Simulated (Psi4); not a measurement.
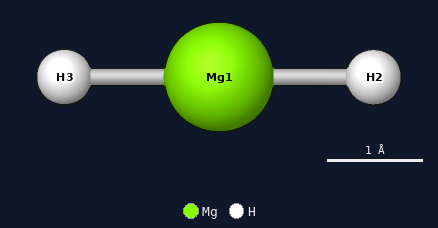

Fig. 1: The structure as given in the input (ball-and-stick view, seen on its broad side; atoms are numbered from 1 in the order of the input). Sticks mark near contacts.

Run report: MgH$_{2}$, field calculation

The run: field calculation of MgH$_{2}$, SMILES [H][Mg][H]. Method and program: QCISD(T)/jun-cc-pV(D+d)Z, RHF, in an applied electric field (Psi4 1.11).

The geometry comes from this level: GFN2-xTB.

### Input file (calc.py)
```python
import psi4

psi4.set_memory(1600000000)
psi4.set_num_threads(1)
psi4.set_output_file('psi4.out', False)

m = psi4.geometry("""
0 1
Mg     0.000850     0.000480     0.000960
H     -0.017730    -0.021700     1.630720
H      0.016880     0.021220    -1.631680
symmetry c1
no_reorient
no_com
""")

psi4.set_options({
    'scf_type': 'pk',
    'freeze_core': True,
    'perturb_h': True,
    'perturb_with': 'dipole',
    'perturb_dipole': [-0.005, 0.0, 0.0],
})

result = psi4.energy("qcisd(t)/jun-cc-pV(D+d)Z", molecule=m)
print(f'qcisd(t)/jun-cc-pV(D+d)Z energy: {result:.10f} Eh')
for k, v in sorted(psi4.core.scalar_variables().items()):
    print(f'{k:45s} {v:18.10f}')
```

Run as:
```bash
python calc.py
```

### Log
```
Psi4 1.11 release

   => Loading Basis Set <=

    Name: JUN-CC-PV(D+D)Z
    Role: ORBITAL
    Keyword: BASIS

         ---------------------------------------------------------
                                   SCF
                              RHF Reference
                        1 Threads,   1525 MiB Core
         ---------------------------------------------------------

  ==> Geometry <==

    Molecular point group: c1
    Full point group: C1

    Geometry (in Angstrom), charge = 0, multiplicity = 1:

       Center              X                  Y                   Z               Mass
    ------------   -----------------  -----------------  -----------------  -----------------
         MG           0.000850000000     0.000480000000     0.000960000000    23.985041697000
         H           -0.017730000000    -0.021700000000     1.630720000000     1.007825032230
         H            0.016880000000     0.021220000000    -1.631680000000     1.007825032230

  Running in c1 symmetry.

  Rotational constants: A = 700742.32035  B =      3.14225  C =      3.14224 [cm^-1]
  Rotational constants: A = 21007726264.13408  B =  94202.37252  C =  94201.95010 [MHz]
  Nuclear repulsion =    7.946818730634187

  Charge       = 0
  Multiplicity = 1
  Electrons    = 14
  Nalpha       = 7
  Nbeta        = 7

  ==> Algorithm <==

  SCF Algorithm Type is PK.
  DIIS enabled.
  MOM disabled.
  Fractional occupation disabled.
  Guess Type is SAD.
  Energy threshold   = 1.00e-08
  Density threshold  = 1.00e-08
  Integral threshold = 1.00e-12

  ==> Primary Basis <==

  Basis Set: JUN-CC-PV(D+D)Z
    Blend: JUN-CC-PV(D+D)Z
    Number of shells: 17
    Number of basis functions: 37
    Number of Cartesian functions: 39
    Spherical Harmonics?: true
    Max angular momentum: 2

  ==> Integral Setup <==

  Using in-core PK algorithm.
   Calculation information:
      Number of atoms:                   3
      Number of AO shells:              17
      Number of primitives:             68
      Number of atomic orbitals:        39
      Number of basis functions:        37

      Integral cutoff                 1.00e-12
      Number of threads:                 1

  Performing in-core PK
  Using 494912 doubles for integral storage.
  We computed 11781 shell quartets total.
  Whereas there are 11781 unique shell quartets.

  ==> DiskJK: Disk-Based J/K Matrices <==

    J tasked:                  Yes
    K tasked:                  Yes
    wK tasked:                  No
    Memory [MiB]:             1144
    Schwarz Cutoff:          1E-12

  Perturbing V by -0.005000 mu(x).
  Minimum eigenvalue in the overlap matrix is 1.6063718906E-02.
  Reciprocal condition number of the overlap matrix is 4.2193433363E-03.
    Using symmetric orthogonalization.

  ==> Pre-Iterations <==

  SCF Guess: Superposition of Atomic Densities via on-the-fly atomic UHF (no occupation information).

   -------------------------
    Irrep   Nso     Nmo
   -------------------------
     A         37      37
   -------------------------
    Total      37      37
   -------------------------

  ==> Iterations <==

                        Total Energy        Delta E     RMS |[F,P]|

   @RHF iter SAD:  -200.20163160352473   -2.00202e+02   0.00000e+00
   @RHF iter   1:  -200.72193814425128   -5.20307e-01   2.23458e-03 DIIS/ADIIS
   @RHF iter   2:  -200.72839409195171   -6.45595e-03   2.62198e-04 DIIS/ADIIS
   @RHF iter   3:  -200.72851918646322   -1.25095e-04   2.97551e-05 DIIS
   @RHF iter   4:  -200.72852133677222   -2.15031e-06   3.63743e-06 DIIS
   @RHF iter   5:  -200.72852137520891   -3.84367e-08   3.74366e-07 DIIS
   @RHF iter   6:  -200.72852137563240   -4.23483e-10   4.59972e-08 DIIS
   @RHF iter   7:  -200.72852137563757   -5.17275e-12   4.72066e-09 DIIS
  Energy and wave function converged.

  ==> Post-Iterations <==

    Orbital Energies [Eh]
    ---------------------

    Doubly Occupied:

       1A    -49.017557     2A     -3.763231     3A     -2.282456
       4A     -2.282452     5A     -2.279369     6A     -0.430593
       7A     -0.373692

    Virtual:

       8A     -0.001733     9A      0.018083    10A      0.031475
      11A      0.048415    12A      0.067191    13A      0.069744
      14A      0.113459    15A      0.178215    16A      0.268705
      17A      0.304147    18A      0.306204    19A      0.443180
      20A      0.448296    21A      0.449077    22A      0.458922
      23A      0.458922    24A      0.532698    25A      0.944912
      26A      1.162499    27A      1.620629    28A      1.620636
      29A      1.806424    30A      1.806432    31A      1.847158
      32A      1.874008    33A      1.874008    34A      1.922603
      35A      1.922609    36A      1.953936    37A      2.490885

    Final Occupation by Irrep:
              A
    DOCC [     7 ]
    NA   [     7 ]
    NB   [     7 ]

  @RHF Final Energy:  -200.72852137563757

   => Energetics <=

    Nuclear Repulsion Energy =              7.9468187306341873
    One-Electron Energy =                -296.4919792833465522
    Two-Electron Energy =                  87.8166391770748476
    Total Energy =                       -200.7285213756375413

Computation Completed

Properties will be evaluated at   0.000000,   0.000000,   0.000000 [a0]

Properties computed using the SCF density matrix

 Multipole Moments:

 ------------------------------------------------------------------------------------
     Multipole            Electronic (a.u.)      Nuclear  (a.u.)        Total (a.u.)
 ------------------------------------------------------------------------------------

 L = 1.  Multiply by 2.5417464519 to convert [e a0] to [Debye]
 Dipole X            :          0.0919760            0.0176689            0.1096449
 Dipole Y            :         -0.0085223            0.0099778            0.0014554
 Dipole Z            :         -0.0179044            0.0199555            0.0020511
 Magnitude           :                                                    0.1096738

 ------------------------------------------------------------------------------------

	total time  =          1 seconds =       0.02 minutes
 MINTS: Wrapper to libmints.

   Calculation information:
      Number of threads:                 1
      Number of atoms:                   3
      Number of AO shells:              17
      Number of SO shells:              17
      Number of primitives:             68
      Number of atomic orbitals:        39
      Number of basis functions:        37

      Number of irreps:                  1
      Integral cutoff                 1.00e-12
      Number of functions per irrep: [  37 ]

 OEINTS: Overlap, kinetic, potential, dipole, and quadrupole integrals
         stored in file 35.

      Computing two-electron integrals...done
      Computed 183584 non-zero two-electron integrals.
        Stored in file 33.

        ==> Transform all two-electron integrals <==

	Presorting SO-basis two-electron integrals.
	Sorting File: SO Ints (nn|nn) nbuckets = 1
	Constructing frozen core operators
	Starting first half-transformation.
	Sorting half-transformed integrals.
	First half integral transformation complete.
	Starting second half-transformation.
	Two-electron integral transformation complete.

	total time  =          1 seconds =       0.02 minutes

        **********************************************************
        *                                                        *
        *                   CCSD Integral Sort                   *
        *                                                        *
        **********************************************************

        CC integral sort will use                      9.90 mb

        Number of (ab|cd) temporary files:                2
        Number of (ab|ci) temporary files:                3
        Starting temporary file number:                 270

        Initial sort........done.

        Sort (IJ|KL)........done.
        Sort (IJ|KA) 1/2....done.
        Sort (IJ|KA) 2/2....done.
        Sort (IA|JB)........done.
        Sort (IJ|AB)........done.
        Sort (IA|BC) 1/3....done.
        Sort (IA|BC) 2/3....done.
        Sort (IA|BC) 3/3....done.
        Sort (AB|CD) 1/2....done.
        Sort (AB|CD) 2/2....done.

	total time  =          0 seconds =       0.00 minutes

        *****************************************************
        *                                                   *
        *                       QCISD                       *
        *                                                   *
        *****************************************************

  ==> Input parameters <==

        Freeze core orbitals?                 yes
        Use frozen natural orbitals?           no
        r_convergence:                  1.000e-07
        e_convergence:                  1.000e-06
        Number of DIIS vectors:                 8
        Number of frozen core orbitals:         5
        Number of active occupied orbitals:     2
        Number of active virtual orbitals:     30
        Number of frozen virtual orbitals:      0

  ==> Memory <==

        available memory =                           1525.88 mb
        minimum memory requirements for QCISD =         0.10 mb
        (T) algorithm:                                  0.06 mb (low-memory)
        memory requirements for QCISD(T) =              0.06 mb

  ==> Define tiling <==

        v(ab,cd) diagrams will be evaluated in   1 blocks.
        v(ab,ci) diagrams will be evaluated in   1 blocks over ov2.
        v(ab,ci) diagrams will be evaluated in   1 blocks over ov.

  Allocate cpu memory (     1.75 mb).....done.
  Initialize cpu memory..................done.

  ==> MP4(SDQ) <==

        1st-order doubles amplitudes...............done.
        MP2 energy.................................done.
        MP3 energy.................................done.
        2nd-order singles and doubles amplitudes...done.
        MP4(SD)....................................done.
        MP4(Q).....................................done.

  Begin singles and doubles quadratic ci iterations

   Iter  DIIS          Energy       d(Energy)          |d(T)|     time
      0   0 1   -0.0618771624   -0.0618771624    0.0142332281        0
      1   1 1   -0.0628187395   -0.0009415771    0.0064963910        0
      2   2 1   -0.0634834550   -0.0006647155    0.0033647751        0
      3   3 1   -0.0634226220    0.0000608330    0.0007250632        0
      4   4 1   -0.0634253423   -0.0000027204    0.0001337997        0
      5   5 1   -0.0634265500   -0.0000012077    0.0000418578        0
      6   6 1   -0.0634263670    0.0000001831    0.0000088380        0
      7   7 1   -0.0634263312    0.0000000358    0.0000023298        0
      8   8 1   -0.0634263451   -0.0000000139    0.0000005415        1
      9   8 2   -0.0634263458   -0.0000000007    0.0000001428        0
     10   8 3   -0.0634263455    0.0000000002    0.0000000400        0

  QCISD iterations converged!

        T1 diagnostic:                         0.010241046937
        D1 diagnostic:                         0.018526035555

        OS MP2 correlation energy:            -0.046597644148
        SS MP2 correlation energy:            -0.000663722691
        MP2 correlation energy:               -0.047261366838
      * MP2 total energy:                   -200.775782742476

        OS MP2.5 correlation energy:          -0.052441961917
        SS MP2.5 correlation energy:          -0.000745439741
        MP2.5 correlation energy:             -0.053187401658
      * MP2.5 total energy:                 -200.781708777296

        OS MP3 correlation energy:            -0.058286279687
        SS MP3 correlation energy:            -0.000827156792
        MP3 correlation energy:               -0.059113436478
      * MP3 total energy:                   -200.787634812116

        OS MP4(SDQ) correlation energy:       -0.061386395612
        SS MP4(SDQ) correlation energy:       -0.000286574826
        MP4(SDQ) correlation energy:          -0.062241623797
      * MP4(SDQ) total energy:              -200.790762999434

        OS QCISD correlation energy:          -0.062568873939
        SS QCISD correlation energy:          -0.000857471597
        QCISD correlation energy:             -0.063426345536
      * QCISD total energy:                 -200.791947721173

  Total time for QCISD iterations:       0.06 s (user)
                                         0.14 s (system)
                                            1 s (total)

  Time per iteration:                    0.01 s (user)
                                         0.01 s (system)
                                         0.10 s (total)

	total time  =          1 seconds =       0.02 minutes

        ==> Resort (ov|vv) integrals for low-memory (T) computation <==

        *******************************************************
        *                                                     *
        *                     QCISD(T)                        *
        *                                                     *
        *******************************************************

        Using low-memory algorithm.

        num_threads:                      1
        available memory:        1525.88 mb
        memory requirements:        0.06 mb

        Number of abc combinations: 4960

        Computing (T) correction...

        % complete  total time
              10.0         0 s
              20.0         0 s
              30.0         0 s
              40.0         0 s
              50.0         0 s
              60.0         0 s
              70.0         0 s
              80.0         0 s
              90.0         0 s

        (T) energy                             -0.000319966519

        QCISD(T) correlation energy            -0.063746312055
      * QCISD(T) total energy                -200.792267687693

	total time  =          0 seconds =       0.00 minutes
```

### Standard output
```
qcisd(t)/jun-cc-pV(D+d)Z energy: -200.7922676877 Eh
CC D1 DIAGNOSTIC                                    0.0185260356
CC T1 DIAGNOSTIC                                    0.0102410469
CURRENT CORRELATION ENERGY                         -0.0637463121
CURRENT ENERGY                                   -200.7922676877
CURRENT REFERENCE ENERGY                         -200.7285213756
DD SOLVATION ENERGY                                 0.0000000000
HF KINETIC ENERGY                                 200.8516622357
HF POTENTIAL ENERGY                              -401.5801836113
HF TOTAL ENERGY                                  -200.7285213756
HF VIRIAL RATIO                                     1.9993869064
MP2 CORRELATION ENERGY                             -0.0472613668
MP2 DOUBLES ENERGY                                 -0.0472613668
MP2 OPPOSITE-SPIN CORRELATION ENERGY               -0.0465976441
MP2 SAME-SPIN CORRELATION ENERGY                   -0.0006637227
MP2 SINGLES ENERGY                                  0.0000000000
MP2 TOTAL ENERGY                                 -200.7757827425
MP2.5 CORRELATION ENERGY                           -0.0531874017
MP2.5 DOUBLES ENERGY                               -0.0531874017
MP2.5 OPPOSITE-SPIN CORRELATION ENERGY             -0.0524419619
MP2.5 SAME-SPIN CORRELATION ENERGY                 -0.0007454397
MP2.5 SINGLES ENERGY                                0.0000000000
MP2.5 TOTAL ENERGY                               -200.7817087773
MP3 CORRELATION ENERGY                             -0.0591134365
MP3 DOUBLES ENERGY                                 -0.0591134365
MP3 OPPOSITE-SPIN CORRELATION ENERGY               -0.0582862797
MP3 SAME-SPIN CORRELATION ENERGY                   -0.0008271568
MP3 SINGLES ENERGY                                  0.0000000000
MP3 TOTAL ENERGY                                 -200.7876348121
MP4(SDQ) CORRELATION ENERGY                        -0.0622416238
MP4(SDQ) TOTAL ENERGY                            -200.7907629994
NUCLEAR REPULSION ENERGY                            7.9468187306
ONE-ELECTRON ENERGY                              -296.4919792833
PCM POLARIZATION ENERGY                             0.0000000000
PE ENERGY                                           0.0000000000
QCISD CORRELATION ENERGY                           -0.0634263455
QCISD OPPOSITE-SPIN CORRELATION ENERGY             -0.0625688739
QCISD SAME-SPIN CORRELATION ENERGY                 -0.0008574716
QCISD TOTAL ENERGY                               -200.7919477212
QCISD(T) CORRECTION ENERGY                         -0.0003199665
QCISD(T) CORRELATION ENERGY                        -0.0637463121
QCISD(T) TOTAL ENERGY                            -200.7922676877
SCF ITERATION ENERGY                             -200.7285213756
SCF ITERATIONS                                      7.0000000000
SCF TOTAL ENERGY                                 -200.7285213756
TWO-ELECTRON ENERGY                                87.8166391771
```

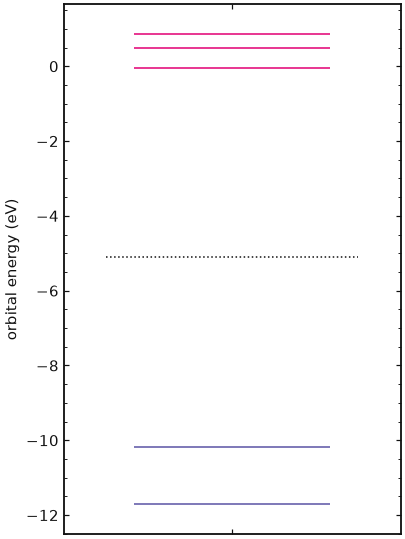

Fig. 2: Orbital energies near the frontier (SCF reference); the dotted line parts filled from empty levels, and levels within 0.02 eV of each other stand side by side. Highest filled −10.17 eV, lowest empty −0.05 eV, 10.12 eV apart.

### Results in brief

| quantity | value |
| --- | --- |
| outcome | converged |
| total energy | −200.792268 hartree |
| SCF energy | −200.728521 hartree |
| MP2 energy | −200.775783 hartree |
| correlation energy | −0.063746 hartree |
| basis functions | 37 |
| T1 diagnostic | 0.010 |
| HOMO of the SCF reference | −10.17 eV |
| LUMO of the SCF reference | −0.05 eV |
| hardware | 1 thread of AMD EPYC (Zen 3), 176 GiB of memory available, shared host |
| wall time | 4.5 s |
| peak memory | 0.31 GiB |
